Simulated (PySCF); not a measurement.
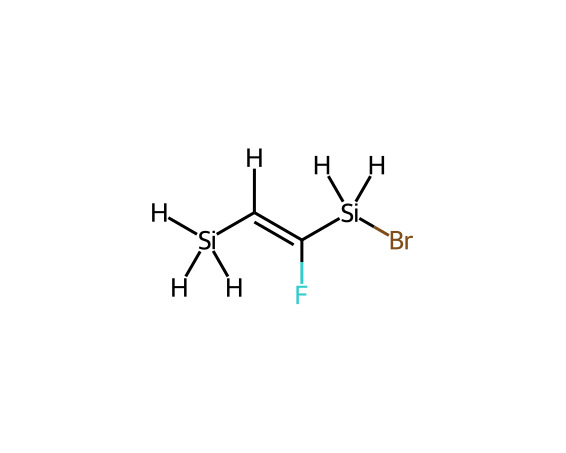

The computed structure is the end point of a GFN2-xTB optimisation. No frequency run is at hand to confirm it as a minimum. Level of theory: PBE0/def2-SVPD, gas phase (PySCF 2.14.0). Excitations: vertical, linear response.

Q: What is the dipole moment?

A: 0.09 D.

Q: What is the LUMO energy (Kohn–Sham orbital)?

A: −1.12 eV.

Q: Estimate the brightest of the 8 lowest singlets.

A: 6.37 eV.

Q: What is the mean static polarisability?

A: 100.5 bohr³.

The geometry is semi-empirical. Around Br, Si such bond lengths and angles can be off by a tenth of an ångström or more and by several degrees, and values that hang on the shape move with them.

Time and hardware: the TDDFT PBE0/def2-SVPD run behind this (12 atoms in its input) took 45 s of wall time on one thread (processor not recorded).
